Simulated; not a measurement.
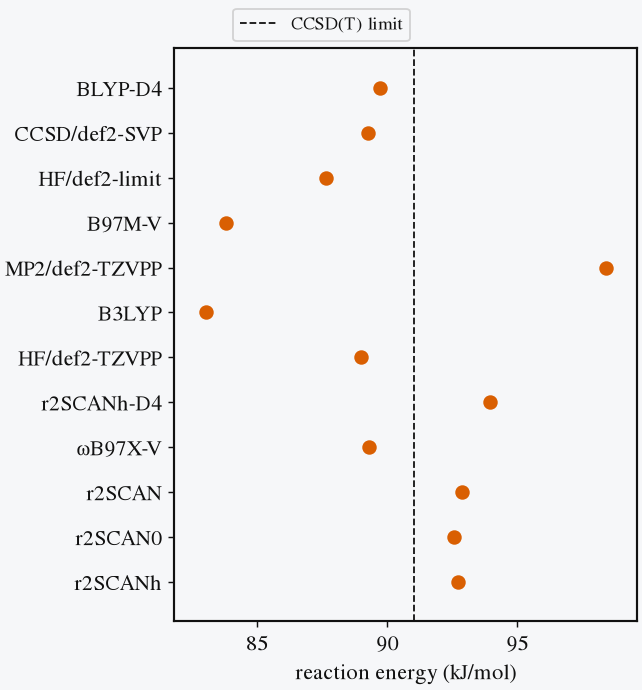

Electronic reaction energy of GaNH₂BrCl ([NH2][Ga]([Cl])[Br]) + H₂ ([H][H]) → GaNH₃Br ([NH2][GaH][Br]) + HCl (Cl) (SMILES in brackets) at several levels (functionals in def2-TZVPP unless a basis is named), isolated molecules at PBE0-D4 triple-zeta geometries, minima by their frequencies, no zero-point or thermal terms. The line is frozen-core CCSD(T) at the basis limit (MP2 extrapolated from triple and quadruple zeta, plus CCSD(T) less MP2 in a smaller set). No dispersion term is added to B3LYP, r2SCAN, r2SCAN0 and r2SCANh. The distance of CCSD/def2-SVP and MP2/def2-TZVPP to the limit includes basis error.

Question: Which level comes closest to the line (CCSD(T) limit), and which misses most?

Answer: Closest BLYP-D4 (89.7 kJ/mol), against 91.0 kJ/mol; farthest B3LYP (83.0 kJ/mol).

Question: Give the values.

Answer:
```csv
level,kJ/mol,less CCSD(T) limit
BLYP-D4,89.7,−1.3
CCSD/def2-SVP,89.3,−1.8
HF/def2-limit,87.6,−3.4
B97M-V,83.8,−7.2
MP2/def2-TZVPP,98.4,7.4
B3LYP,83.0,−8.0
HF/def2-TZVPP,89.0,−2.0
r2SCANh-D4,93.9,2.9
ωB97X-V,89.3,−1.7
r2SCAN,92.9,1.8
r2SCAN0,92.6,1.6
r2SCANh,92.7,1.7
CCSD(T) limit,91.0,0.0
```

Known limits of this run: no scalar relativity up to krypton; outer-core shells are correlated without core-valence functions, which makes the correlated values less sure.
